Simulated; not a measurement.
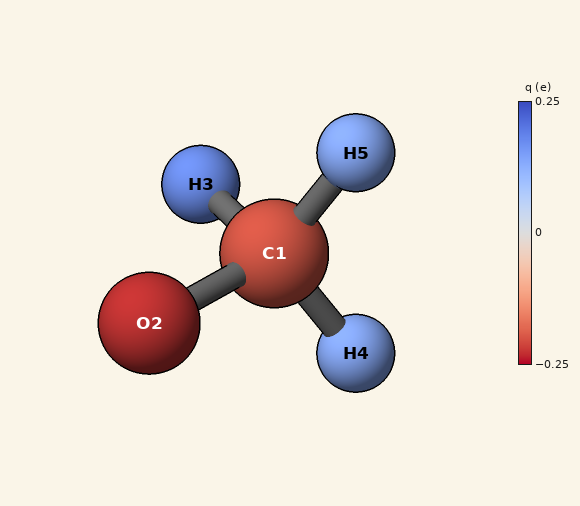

Atoms are coloured by their Mulliken charges. State: neutral, doublet. The computed structure is the end point of a PBE0-D4/def2-TZVP optimisation. No frequency run is at hand to confirm it as a minimum. Properties computed with UKS PBE0-D4/def2-TZVP.

Question: Which atom carries the highest charge (most positive or least negative)?

Answer: H3 (0.16 e).

Question: And the lowest?

Answer: O2 (−0.22 e).

Give the Mulliken charges atom by atom.

```
atom  value (e)
  C1      −0.19
  O2      −0.22
  H3       0.16
  H4       0.13
  H5       0.13
```

Mulliken values depend strongly on the basis set and can even reverse the polarity of a bond.

Timing: the PBE0-D4/def2-TZVP relaxation behind this (5 atoms in its input) needed 16 s (wall time) on 2 threads of Intel Xeon 6975P-C. The host was shared with other jobs. The program was a development build.
